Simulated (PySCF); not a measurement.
The calculation's input:

```
{"job": {"kind": "nmr", "xc": "PBE0", "basis": "pcSseg-1"}, "charge": 0, "multiplicity": 1}
C      1.413922    -0.249905     0.394532
C      0.151437    -0.033583     0.033412
C     -1.125611     0.691134     0.172990
C     -1.021503    -0.255669    -0.731535
F     -1.605128    -0.927362    -1.676047
H      2.008318    -1.017531    -0.102948
H      1.875208     0.334851     1.191593
H     -1.687327     1.461985     0.693792
```

Launched as:

```sh
OMP_NUM_THREADS=1 python probes_run.py task.json out
```

Geometry: PBE0-D3(BJ)/def2-SVP.

Computed with PySCF, PBE0/pcSseg-1, SCF density, gas phase, non-relativistic.

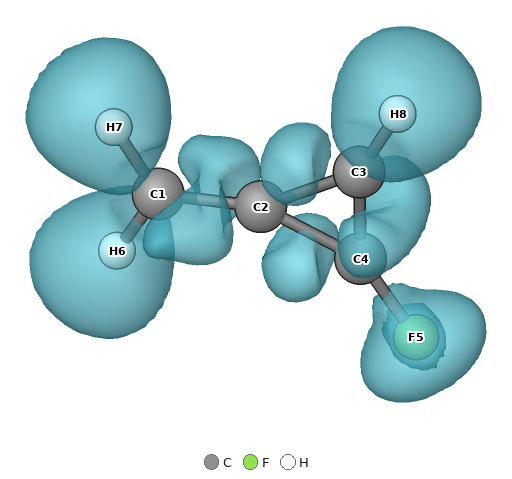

C4H3F. Isosurface of the ELF at 0.75 (cyan), seen at an oblique angle. Only the valence region is drawn (cores and ρ < 0.01 e/Å³ removed).

Q: Where are the electrons localised?

A: The ELF exceeds this value in four regions between bonded C–C atoms (shared pairs), three regions around hydrogen nuclei and one region on F in which the atom's valence shell and bonds are merged.

Values along some short contacts:
C–F (1.30 Å): the ELF peaks at about 0.85 between the atoms: a polar covalent bond. C–C (1.31 Å): the ELF peaks at about 0.80 between the atoms: a short, multiple covalent bond.

Run time: the PBE0/pcSseg-1 NMR shielding run behind this (8 atoms in its input) took 11 s on one thread of Intel Xeon Platinum 8259CL, with a peak memory of 0.48 GiB. The host was shared, so the time is rough.
